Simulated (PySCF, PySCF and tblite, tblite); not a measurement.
# C₈H₁₀O: conformers and averaged spectra, part 3 of 4

PySCF and tblite. Atoms count from 0. The steps go on from the part before.

## 10. Boltzmann average: properties at CAM-B3LYP/pcSseg-1 in dimethylsulfoxide

The job: settings as JSON, then the geometry in Å.

```
{"job": {"study": "conf", "smiles": "C#C[C@H]1C=C(CC)OC1", "search": {"seed": 3576, "n_embed": 60, "ff_keep": 14, "window": 5.0, "nmax": 5, "temps": [298.15, 320, 350, 400, 800], "t_ref": 298.15, "order": 0.001, "w0": 50.0}, "level": {"nmr": {"xc": "CAM-B3LYP", "basis": "pcSseg-1", "solvent": "dimethylsulfoxide"}, "j": {"xc": "B3LYP", "basis": {"default": "6-31G*", "H": "pcJ-1"}, "nuclei": ["H", "F", "P", "Si", "B"]}}, "kind": "conf"}, "charge": 0, "multiplicity": 1}
C      3.291764     1.580355    -0.228682
C      2.555137     0.695325     0.096823
C      1.630585    -0.360435     0.469020
C      0.226816     0.164912     0.663808
C     -0.591240    -0.417860    -0.205558
C     -2.056054    -0.255084    -0.440024
C     -2.715395     0.715572     0.529469
O      0.024905    -1.335680    -1.017569
C      1.405576    -1.379569    -0.675491
H      3.947931     2.350837    -0.504875
H      2.009024    -0.848461     1.375733
H     -0.012072     0.912886     1.390737
H     -2.523298    -1.240904    -0.363679
H     -2.199103     0.085684    -1.469468
H     -3.779679     0.786924     0.318644
H     -2.278049     1.706239     0.435683
H     -2.588961     0.376508     1.554571
H      1.651163    -2.401845    -0.371264
H      1.991144    -1.126154    -1.565342
```

What it wrote:

```text
conformer  sym    E(xTB)   E(DFT)   G(298.15 K)  weight  dipole/D
    1     C1      0.000    0.493    0.478   0.2255    0.733
    2     C1      0.021    0.380    0.374   0.2689    0.895
    3     C1      0.086    0.000    0.000   0.5056    0.852

mean shielding (ppm) by class
class atoms        298.15 K      320 K      350 K      400 K      800 K
  0 C  0            107.989    107.989    107.989    107.989    107.989
  1 C  1             89.456     89.456     89.455     89.455     89.453
  2 C  2            149.214    149.212    149.211    149.209    149.203
  3 C  3             83.488     83.466      83.44     83.405     83.292
  4 C  4              7.732      7.734      7.736      7.739      7.748
  5 C  5            159.568    159.551     159.53    159.503    159.413
  6 C  6            171.759    171.691    171.612    171.507    171.158
  7 O  7            205.697     205.75    205.812    205.894    206.164
  8 C  8            104.722    104.717     104.71    104.702    104.673
  9 H  9             29.686     29.686     29.686     29.686     29.686
 10 H  10             27.78      27.78      27.78     27.781     27.782
 11 H  11            26.907     26.906     26.904     26.902     26.896
 12 H  12             29.57     29.569     29.567     29.565     29.556
 13 H  13            29.535     29.534     29.534     29.534     29.534
 14 H  14,15,16      30.561     30.562     30.562     30.563     30.564
 15 H  17            26.826     26.826     26.826     26.825     26.824
 16 H  18            27.123     27.123     27.123     27.122     27.122
```

It took 4.2 min on 1 thread of AMD EPYC 7B13, shared host. This counts the runs that the step sums up.

The search (ETKDG and KDG, MMFF94s, GFN2-xTB) embedded 60 structures, kept 3 distinct ones after the force field and 3 after xTB; 3 were carried on (window 5.0 kcal/mol at the search's own energies). Energies: CAM-B3LYP/pcSseg-1 in dimethylsulfoxide with D3(BJ).

Conformer by conformer (298 K):

| no. | group | mirror pair | ΔE xTB | ΔE DFT | ΔG | weight (%) | μ (D) | O7–C4–C5–C6 (°) | A, B, C (GHz) |
| --- | --- | --- | --- | --- | --- | --- | --- | --- | --- |
| 1 | C1 | no | 0.00 | 0.49 | 0.48 | 22.6 | 0.73 | -75 | 3.17, 1.02, 0.92 |
| 2 | C1 | no | 0.02 | 0.38 | 0.37 | 26.9 | 0.90 | 72 | 4.37, 0.92, 0.84 |
| 3 | C1 | no | 0.09 | 0.00 | 0.00 | 50.6 | 0.85 | 177 | 3.18, 1.03, 0.85 |

Energies in kcal/mol. ΔG holds xTB vibrations and rotation, symmetry numbers and mirror pairs.

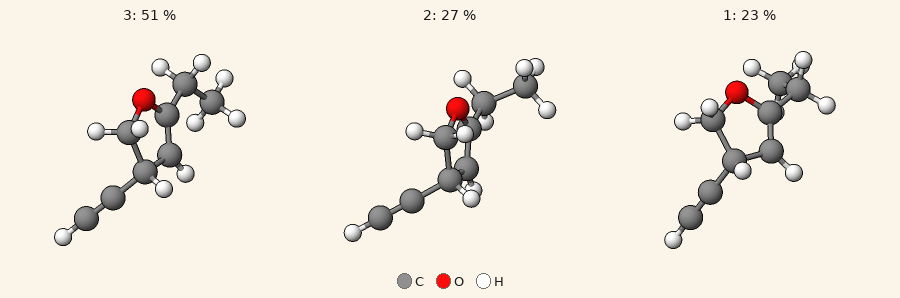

Conformers, most populated first.

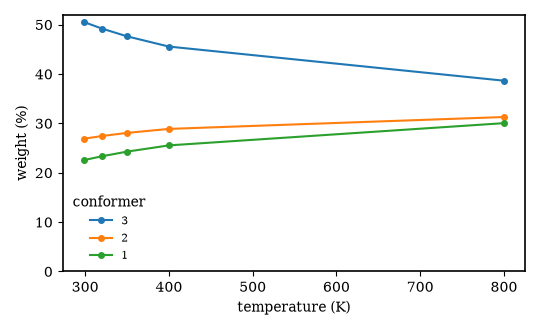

Weights against temperature.

Other ways of weighting, at the same temperature:

| scheme | 3 | 2 | 1 | mean μ (D) |
| --- | --- | --- | --- | --- |
| DFT free energy | 51 | 27 | 23 | 0.84 |
| DFT energy, symmetry counted | 51 | 27 | 22 | 0.84 |
| DFT energy alone | 51 | 27 | 22 | 0.84 |
| xTB energy, symmetry counted | 31 | 34 | 35 | 0.82 |
| xTB free energy | 30 | 34 | 36 | 0.82 |
| lowest conformer only | 100 | 0 | 0 | 0.85 |
| equal weights | 33 | 33 | 33 | 0.83 |
| conformers found from three starts alone | 65 | 35 | 0 | 0.87 |

Shifts against references run at the same level (¹³C TMS 186.0, ¹H TMS 31.76 ppm of shielding), by class of atoms, at 298 K:

| atoms | environment | no. 3 | no. 2 | no. 1 | average |
| --- | --- | --- | --- | --- | --- |
| C4 | alkene carbon bearing oxygen | 178.4 | 178.2 | 178.2 | 178.3 |
| C3 | β carbon of an enol-ether or enamine type C=C | 101.7 | 103.4 | 103.3 | 102.5 |
| C1 | alkyne carbon | 96.6 | 96.5 | 96.6 | 96.6 |
| C8 | sp3 CH2 bonded to O | 81.1 | 81.5 | 81.5 | 81.3 |
| C0 | terminal alkyne carbon | 78.0 | 78.0 | 78.0 | 78.0 |
| C2 | allylic sp3 CH | 36.8 | 36.8 | 36.9 | 36.8 |
| C5 | allylic sp3 CH2 | 25.8 | 27.1 | 27.1 | 26.4 |
| C6 | methyl carbon | 11.8 | 16.8 | 16.8 | 14.3 |
| H17 | hydrogen on an sp3 CH2 bonded to O | 4.92 | 4.93 | 4.95 | 4.93 |
| H11 | hydrogen on a β carbon of an enol-ether or enamine type C=C | 4.80 | 4.90 | 4.89 | 4.85 |
| H18 | hydrogen on an sp3 CH2 bonded to O | 4.63 | 4.65 | 4.62 | 4.63 |
| H10 | hydrogen on an allylic sp3 CH | 3.99 | 3.94 | 3.99 | 3.98 |
| H13 | hydrogen on an allylic sp3 CH2 | 2.19 | 2.37 | 2.11 | 2.22 |
| H12 | hydrogen on an allylic sp3 CH2 | 2.14 | 2.12 | 2.36 | 2.19 |
| H9 | hydrogen on a terminal alkyne carbon | 2.07 | 2.07 | 2.07 | 2.07 |
| H14, H15, H16 | hydrogen on a methyl carbon | 1.21 | 1.16 | 1.20 | 1.20 |
| O7 | ether oxygen | 203.7 (σ) | 208.1 (σ) | 207.4 (σ) | 205.7 (σ) |

Couplings (Hz, B3LYP/6-31G*+pcJ-1; one pair named for each class), from conformers that hold 100 % of the weight:

| pair | bonds | no. 3 | no. 2 | no. 1 | average |
| --- | --- | --- | --- | --- | --- |
| H12–H13 | 2 | -18.8 | -13.2 | -13.0 | -16.0 |
| H14–H15 | 2 | -13.8 | -13.6 | -13.6 | -13.7 |
| H17–H18 | 2 | -10.5 | -10.6 | -10.6 | -10.5 |
| H10–H17 | 3 | 14.1 | 14.2 | 14.0 | 14.1 |
| H12–H14 | 3 | 7.6 | 7.7 | 7.7 | 7.7 |
| H13–H14 | 3 | 7.6 | 7.7 | 7.6 | 7.6 |
| H10–H18 | 3 | 7.1 | 7.0 | 7.3 | 7.1 |
| H10–H11 | 3 | 2.9 | 2.8 | 2.9 | 2.9 |
| H9–H10 | 4 | -3.8 | -3.9 | -3.8 | -3.8 |
| H11–H12 | 4 | -2.5 | -1.7 | 0.2 | -1.6 |
| H11–H13 | 4 | -2.7 | 0.3 | -1.5 | -1.6 |
| H11–H17 | 4 | -0.9 | -1.0 | -0.9 | -0.9 |
| H11–H18 | 4 | -0.8 | -0.8 | -0.9 | -0.8 |

Effective distances for nuclear Overhauser effects, ⟨r⁻⁶⟩^(−1/6) over all pairs of two classes (Å): H12···H13 1.77; H17···H18 1.78; H10···H17 2.37; H12···H14 2.61; H13···H14 2.61; H10···H11 2.69; H10···H18 2.95; H11···H14 3.06.

## 11. Shieldings, conformer 1: WP04/cc-pVDZ

The job: settings as JSON, then the geometry in Å.

```
{"job": {"xc": "WP04", "basis": "cc-pVDZ", "kind": "nmr", "pop": false}, "charge": 0, "multiplicity": 1}
C     -3.003275    -0.574000    -1.854197
C     -2.473025    -0.207428    -0.846072
C     -1.787040     0.223844     0.358490
C     -0.623597    -0.680575     0.692345
C      0.505319     0.019534     0.671422
C      1.912761    -0.424425     0.888412
C      2.659067    -0.515063    -0.443690
O      0.330682     1.347154     0.385118
C     -1.056720     1.577331     0.168201
H     -3.482967    -0.892095    -2.731173
H     -2.515603     0.268467     1.177440
H     -0.734636    -1.727625     0.886874
H      1.906002    -1.396918     1.381957
H      2.414028     0.298403     1.535097
H      3.690391    -0.817888    -0.279624
H      2.652729     0.452174    -0.939654
H      2.180122    -1.242314    -1.095511
H     -1.395222     2.333116     0.883699
H     -1.188818     1.967559    -0.846597
```

What it wrote:

```text
coarse grid: 15976 points
cycle   1  E = -395.0858168353  dE =  1.262e+00  |g| = 8.889e-01  |ddm| = 9.672e+00
cycle   2  E = -394.9073317379  dE =  1.785e-01  |g| = 1.311e+00  |ddm| = 3.558e+00
cycle   3  E = -395.2480097667  dE = -3.407e-01  |g| = 2.949e-01  |ddm| = 1.957e+00
cycle   4  E = -395.2665917143  dE = -1.858e-02  |g| = 8.687e-02  |ddm| = 5.369e-01
cycle   5  E = -395.2677672503  dE = -1.176e-03  |g| = 5.419e-02  |ddm| = 1.884e-01
cycle   6  E = -395.2684401538  dE = -6.729e-04  |g| = 1.754e-02  |ddm| = 8.741e-02
cycle   7  E = -395.2685098901  dE = -6.974e-05  |g| = 6.261e-03  |ddm| = 2.894e-02
cycle   8  E = -395.2685197962  dE = -9.906e-06  |g| = 9.159e-04  |ddm| = 9.597e-03
final grid: 154592 points
cycle   9  E = -395.3012730555  dE = -6.319e-05  |g| = 1.085e-02  |ddm| = 1.028e-01
cycle  10  E = -395.3012448825  dE =  2.817e-05  |g| = 1.571e-02  |ddm| = 4.507e-02
cycle  11  E = -395.3012999005  dE = -5.502e-05  |g| = 3.854e-03  |ddm| = 2.585e-02
cycle  12  E = -395.3013032436  dE = -3.343e-06  |g| = 8.283e-04  |ddm| = 5.694e-03
cycle  13  E = -395.3013034029  dE = -1.593e-07  |g| = 2.724e-04  |ddm| = 1.402e-03
cycle  14  E = -395.3013034183  dE = -1.544e-08  |g| = 7.911e-05  |ddm| = 4.230e-04
cycle  15  E = -395.3013034196  dE = -1.232e-09  |g| = 3.981e-05  |ddm| = 1.791e-04
cycle  16  E = -395.3013034200  dE = -4.055e-10  |g| = 8.156e-06  |ddm| = 6.664e-05
converged SCF energy = -395.3013034200

GIAO shielding tensors (ppm)
atom      isotropic    diamagn.    paramagn.     s11        s22        s33       span
  0 C      127.522     269.338    -141.815     67.207     68.981    246.379    179.172
  1 C      113.325     247.188    -133.863     17.828     26.670    295.477    277.650
  2 C      149.366     258.608    -109.242    126.477    157.444    164.177     37.700
  3 C       94.073     260.827    -166.754     17.586    126.339    138.293    120.706
  4 C       29.035     257.536    -228.501    -61.735     59.397     89.442    151.177
  5 C      161.580     252.018     -90.438    149.488    161.169    174.082     24.594
  6 C      171.769     246.660     -74.891    159.362    169.494    186.451     27.089
  7 O      200.181     399.340    -199.159    141.810    171.847    286.885    145.075
  8 C      113.417     250.532    -137.115     75.745    106.942    157.563     81.818
  9 H       30.665      36.606      -5.941     25.987     26.058     39.950     13.963
 10 H       28.282      27.489       0.793     24.268     27.347     33.231      8.963
 11 H       27.571      36.390      -8.819     25.166     27.479     30.068      4.902
 12 H       29.922      31.546      -1.624     25.778     29.626     34.362      8.585
 13 H       29.998      29.185       0.814     26.245     28.887     34.864      8.619
 14 H       31.004      26.327       4.677     27.252     28.324     37.436     10.183
 15 H       30.668      32.214      -1.546     26.602     30.244     35.158      8.556
 16 H       31.040      33.043      -2.003     27.430     29.985     35.706      8.276
 17 H       27.559      28.979      -1.420     23.460     27.375     31.842      8.382
 18 H       27.619      31.746      -4.127     23.811     27.823     31.224      7.413
```

Run time: 28 s. Hardware: 1 thread of AMD EPYC 7B13, shared host; peak memory 0.95 GiB.

Key values: HOMO -7.21 eV, LUMO -1.26 eV; dipole 0.51 D.

## 12. Single-point energy, conformer 1: BP86/pcseg-1

The job, as its differences from that of step 11:

```diff
@@ -1,2 +1,2 @@
-{"job": {"xc": "WP04", "basis": "cc-pVDZ", "kind": "nmr", "pop": false}, "charge": 0, "multiplicity": 1}
+{"job": {"xc": "BP86", "basis": "pcseg-1", "kind": "sp"}, "charge": 0, "multiplicity": 1}
 C     -3.003275    -0.574000    -1.854197
```

What it wrote:

```text
coarse grid: 15976 points
cycle   1  E = -385.7017103222  dE =  1.121e+00  |g| = 6.965e-01  |ddm| = 4.801e+00
cycle   2  E = -385.5625428016  dE =  1.392e-01  |g| = 1.079e+00  |ddm| = 1.788e+00
cycle   3  E = -385.8098928968  dE = -2.474e-01  |g| = 2.399e-01  |ddm| = 1.161e+00
cycle   4  E = -385.8202548147  dE = -1.036e-02  |g| = 8.962e-02  |ddm| = 3.139e-01
cycle   5  E = -385.8218256764  dE = -1.571e-03  |g| = 4.200e-02  |ddm| = 1.331e-01
cycle   6  E = -385.8222334284  dE = -4.078e-04  |g| = 1.404e-02  |ddm| = 4.909e-02
cycle   7  E = -385.8222706452  dE = -3.722e-05  |g| = 7.335e-03  |ddm| = 1.833e-02
cycle   8  E = -385.8222842648  dE = -1.362e-05  |g| = 1.313e-03  |ddm| = 7.651e-03
cycle   9  E = -385.8222847093  dE = -4.445e-07  |g| = 2.794e-04  |ddm| = 1.945e-03
final grid: 154592 points
cycle  10  E = -385.9156656711  dE = -5.485e-05  |g| = 9.536e-03  |ddm| = 6.194e-02
cycle  11  E = -385.9155988656  dE =  6.681e-05  |g| = 2.043e-02  |ddm| = 2.505e-02
cycle  12  E = -385.9156807917  dE = -8.193e-05  |g| = 3.557e-03  |ddm| = 2.062e-02
cycle  13  E = -385.9156841348  dE = -3.343e-06  |g| = 8.291e-04  |ddm| = 4.481e-03
cycle  14  E = -385.9156843463  dE = -2.114e-07  |g| = 3.948e-04  |ddm| = 1.060e-03
cycle  15  E = -385.9156843357  dE =  1.054e-08  |g| = 1.459e-04  |ddm| = 4.335e-04
cycle  16  E = -385.9156843411  dE = -5.435e-09  |g| = 2.802e-05  |ddm| = 1.596e-04
cycle  17  E = -385.9156843413  dE = -1.814e-10  |g| = 8.014e-06  |ddm| = 3.381e-05
converged SCF energy = -385.9156843413
```

It took 30 s on 1 thread of AMD EPYC 7B13, shared host.

This run: HOMO -5.15 eV, LUMO -0.43 eV; dipole 0.45 D.

## 13. Shieldings, conformer 2: WP04/cc-pVDZ

The job: settings as JSON, then the geometry in Å.

```
{"job": {"xc": "WP04", "basis": "cc-pVDZ", "kind": "nmr", "pop": false}, "charge": 0, "multiplicity": 1}
C     -3.803598     0.717270    -0.444380
C     -2.778226     0.111073    -0.558243
C     -1.513197    -0.591073    -0.678805
C     -0.360925     0.362312    -0.893899
C      0.499181     0.256355     0.113218
C      1.787570     0.969040     0.352594
C      2.979731     0.045662     0.097402
O      0.145651    -0.677934     1.049816
C     -1.083059    -1.271011     0.645625
H     -4.709291     1.238443    -0.352379
H     -1.596258    -1.317260    -1.496744
H     -0.301279     1.027179    -1.731066
H      1.810708     1.307917     1.390295
H      1.837492     1.838513    -0.303698
H      2.922520    -0.824201     0.746624
H      3.911602     0.569508     0.295428
H      2.983179    -0.291782    -0.936620
H     -0.921543    -2.346620     0.521759
H     -1.820061    -1.114140     1.439980
```

What it wrote:

```text
coarse grid: 15976 points
cycle   1  E = -395.0861178351  dE =  1.262e+00  |g| = 8.888e-01  |ddm| = 9.681e+00
cycle   2  E = -394.9073570273  dE =  1.788e-01  |g| = 1.311e+00  |ddm| = 3.559e+00
cycle   3  E = -395.2481109471  dE = -3.408e-01  |g| = 2.967e-01  |ddm| = 1.963e+00
cycle   4  E = -395.2669643681  dE = -1.885e-02  |g| = 8.655e-02  |ddm| = 5.406e-01
cycle   5  E = -395.2681015855  dE = -1.137e-03  |g| = 5.513e-02  |ddm| = 1.884e-01
cycle   6  E = -395.2688040660  dE = -7.025e-04  |g| = 1.728e-02  |ddm| = 8.822e-02
cycle   7  E = -395.2688712259  dE = -6.716e-05  |g| = 6.251e-03  |ddm| = 2.861e-02
cycle   8  E = -395.2688811210  dE = -9.895e-06  |g| = 9.019e-04  |ddm| = 9.539e-03
final grid: 154592 points
cycle   9  E = -395.3014567662  dE = -6.173e-05  |g| = 1.056e-02  |ddm| = 1.022e-01
cycle  10  E = -395.3014319724  dE =  2.479e-05  |g| = 1.499e-02  |ddm| = 4.357e-02
cycle  11  E = -395.3014827622  dE = -5.079e-05  |g| = 3.584e-03  |ddm| = 2.483e-02
cycle  12  E = -395.3014856196  dE = -2.857e-06  |g| = 8.099e-04  |ddm| = 5.290e-03
cycle  13  E = -395.3014857758  dE = -1.562e-07  |g| = 2.433e-04  |ddm| = 1.345e-03
cycle  14  E = -395.3014857879  dE = -1.218e-08  |g| = 6.884e-05  |ddm| = 3.840e-04
cycle  15  E = -395.3014857889  dE = -9.668e-10  |g| = 3.259e-05  |ddm| = 1.601e-04
cycle  16  E = -395.3014857892  dE = -2.581e-10  |g| = 9.024e-06  |ddm| = 5.741e-05
converged SCF energy = -395.3014857892

GIAO shielding tensors (ppm)
atom      isotropic    diamagn.    paramagn.     s11        s22        s33       span
  0 C      127.421     268.508    -141.087     66.965     68.997    246.301    179.336
  1 C      113.433     245.462    -132.029     17.937     26.697    295.665    277.728
  2 C      149.359     257.369    -108.010    126.514    157.387    164.178     37.664
  3 C       93.935     260.219    -166.285     17.449    127.849    136.506    119.058
  4 C       29.094     257.596    -228.502    -61.574     59.401     89.454    151.028
  5 C      161.606     251.748     -90.142    149.374    161.339    174.104     24.730
  6 C      171.823     245.120     -73.297    159.633    169.093    186.744     27.112
  7 O      200.708     399.207    -198.498    142.544    171.059    288.521    145.977
  8 C      113.503     250.062    -136.559     75.795    107.028    157.686     81.892
  9 H       30.661      36.090      -5.430     25.945     26.067     39.970     14.025
 10 H       28.314      28.893      -0.579     24.235     27.610     33.097      8.862
 11 H       27.563      36.152      -8.589     25.327     27.192     30.171      4.843
 12 H       29.963      30.909      -0.946     26.196     29.031     34.660      8.464
 13 H       29.904      32.075      -2.171     25.634     29.910     34.167      8.534
 14 H       30.702      30.868      -0.167     26.440     30.395     35.271      8.831
 15 H       31.016      25.491       5.526     27.273     28.333     37.443     10.170
 16 H       31.170      30.918       0.252     27.582     29.879     36.050      8.469
 17 H       27.587      30.397      -2.810     23.510     27.519     31.731      8.221
 18 H       27.587      30.307      -2.720     23.695     27.777     31.289      7.594
```

Run time: 27 s. Hardware: 1 thread of AMD EPYC 7B13, shared host; peak memory 0.95 GiB.

In short: HOMO -7.21 eV, LUMO -1.28 eV; dipole 0.67 D.

## 14. Single-point energy, conformer 2: BP86/pcseg-1

The job, as its differences from that of step 13:

```diff
@@ -1,2 +1,2 @@
-{"job": {"xc": "WP04", "basis": "cc-pVDZ", "kind": "nmr", "pop": false}, "charge": 0, "multiplicity": 1}
+{"job": {"xc": "BP86", "basis": "pcseg-1", "kind": "sp"}, "charge": 0, "multiplicity": 1}
 C     -3.803598     0.717270    -0.444380
```

What it wrote:

```text
coarse grid: 15976 points
cycle   1  E = -385.7020788790  dE =  1.121e+00  |g| = 6.961e-01  |ddm| = 4.804e+00
cycle   2  E = -385.5629864549  dE =  1.391e-01  |g| = 1.078e+00  |ddm| = 1.784e+00
cycle   3  E = -385.8100056343  dE = -2.470e-01  |g| = 2.420e-01  |ddm| = 1.159e+00
cycle   4  E = -385.8205961711  dE = -1.059e-02  |g| = 8.927e-02  |ddm| = 3.195e-01
cycle   5  E = -385.8221336358  dE = -1.537e-03  |g| = 4.295e-02  |ddm| = 1.324e-01
cycle   6  E = -385.8225657765  dE = -4.321e-04  |g| = 1.372e-02  |ddm| = 4.979e-02
cycle   7  E = -385.8225999487  dE = -3.417e-05  |g| = 7.489e-03  |ddm| = 1.779e-02
cycle   8  E = -385.8226142368  dE = -1.429e-05  |g| = 1.248e-03  |ddm| = 7.746e-03
cycle   9  E = -385.8226146955  dE = -4.587e-07  |g| = 2.635e-04  |ddm| = 1.717e-03
final grid: 154592 points
cycle  10  E = -385.9158319961  dE = -5.449e-05  |g| = 9.308e-03  |ddm| = 6.296e-02
cycle  11  E = -385.9157713877  dE =  6.061e-05  |g| = 1.962e-02  |ddm| = 2.397e-02
cycle  12  E = -385.9158463087  dE = -7.492e-05  |g| = 3.469e-03  |ddm| = 1.927e-02
cycle  13  E = -385.9158495422  dE = -3.234e-06  |g| = 7.827e-04  |ddm| = 4.381e-03
cycle  14  E = -385.9158496283  dE = -8.605e-08  |g| = 3.700e-04  |ddm| = 1.013e-03
cycle  15  E = -385.9158496579  dE = -2.962e-08  |g| = 1.425e-04  |ddm| = 4.143e-04
cycle  16  E = -385.9158496631  dE = -5.182e-09  |g| = 2.767e-05  |ddm| = 1.565e-04
cycle  17  E = -385.9158496633  dE = -1.795e-10  |g| = 8.433e-06  |ddm| = 3.720e-05
converged SCF energy = -385.9158496633
```

Run time: 30 s. Hardware: 1 thread of AMD EPYC 7B13, shared host.

Key values: HOMO -5.15 eV, LUMO -0.45 eV; dipole 0.63 D.

[end of part 3 of 4]
